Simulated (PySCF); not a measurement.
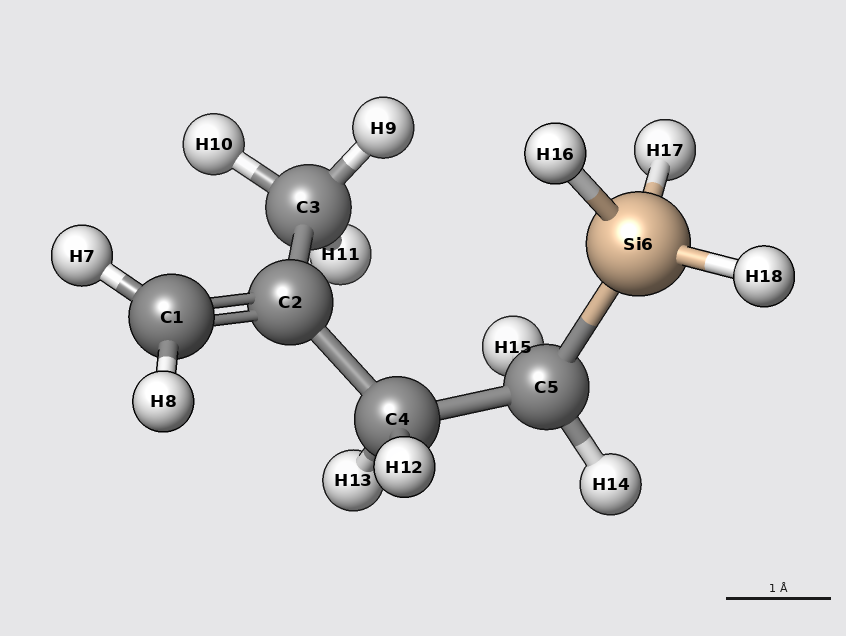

The atoms are numbered. Geometry: a frame of a GFN2-xTB molecular-dynamics simulation, not a minimum.

Give these bond angles: C1–C2–C3, C1–C2–C4, C2–C1–H7, C2–C1–H8, C2–C3–H11, C2–C4–C5, C2–C4–H13, C3–C2–C4, C4–C5–Si6, C4–C5–H15, C5–Si6–H17, Si6–C5–H14.

| angle | degrees |
| --- | --- |
| C1–C2–C3 | 122.6 |
| C1–C2–C4 | 119.6 |
| C2–C1–H7 | 123.6 |
| C2–C1–H8 | 117.6 |
| C2–C3–H11 | 116.9 |
| C2–C4–C5 | 117.5 |
| C2–C4–H13 | 96.9 |
| C3–C2–C4 | 113.3 |
| C4–C5–Si6 | 115.2 |
| C4–C5–H15 | 95.3 |
| C5–Si6–H17 | 98.8 |
| Si6–C5–H14 | 117.4 |

The PBE0/pcSseg-1 NMR shielding run behind this (18 atoms in its input) took 58 s of wall time on one thread (processor not recorded).
